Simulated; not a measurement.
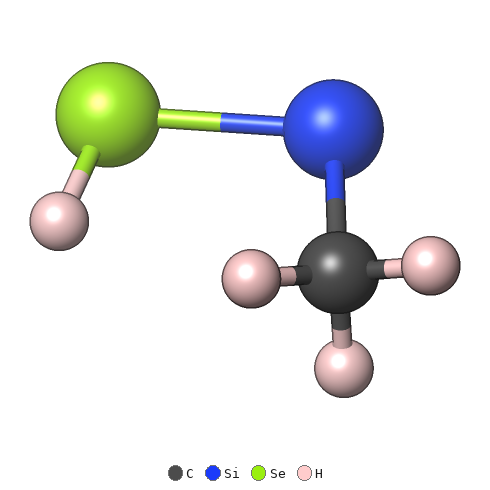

Computed geometry: PBE-D4/def2-SVP optimisation. No frequency run is at hand to confirm it as a minimum. Properties computed with RKS PBE-D4/def2-SVP.

**What is the dipole moment?**

1.86 D.

**Estimate the dispersion correction.**

−15.2 kJ/mol.

Run time: the run behind this (7 atoms in its input) took 13 s of wall time on 2 threads of Arm Neoverse V2. The host was shared, and the program was a development build.
